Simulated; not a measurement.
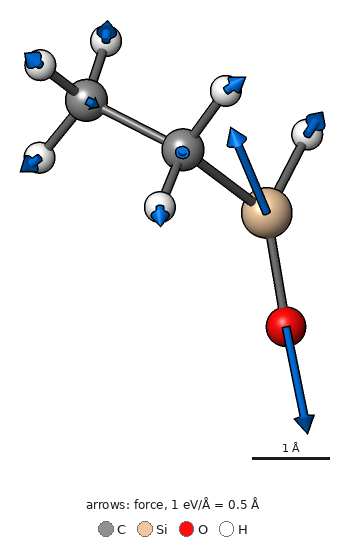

Starting geometry of C$_{2}$H$_{6}$OSi with the computed forces as blue arrows. The picture is a ball-and-stick view, seen from a free direction.

The run was meant to prepare an end point of a later path (torsion) calculation, from a guessed geometry; whether the relaxed structure still is that end point isn't judged here.

All numbers below come from RKS revPBE/def2-SVP. (no spin polarisation; force threshold 0.015 eV/Å; at most 40 steps)

### What follows when this structure is relaxed?

It isn't relaxed: the largest force vector, on the O atom, is 2.90 eV/Å. The final displacements have little in common with the starting forces (cosine between the two patterns 0.03). Over 12 accepted moves (13 points after the start) the energy falls by 0.170 eV. Largest force component: 2.6 eV/Å at the start, 0.0052 eV/Å at the end. The line search rejected the trial step at point 11 of the run, counted from 0. The forces were under the threshold at step 9 (counted from 0), but the run went on from there. The O atom moves most after the best rigid fit: 0.45 Å. By element the largest moves are O 0.45 Å, H 0.36 Å, C 0.10 Å, Si 0.03 Å. Near-neighbour distances that change, for instance: H–Si 1.458 → 1.514 Å, O–Si 1.507 → 1.558 Å, C–H 1.094 → 1.116 Å, C–C 1.531 → 1.544 Å. Among the angles between lasting bonds that change: Si–C–H 110.9° → 105.4°, C–C–H 108.8° → 112.2°, O–Si–H 125.5° → 122.3°. Among other motions, groups turn about C–Si by about 25°. The run took 42 s on 1 thread of Arm Neoverse V1, on a shared host, peak memory 0.12 GiB.
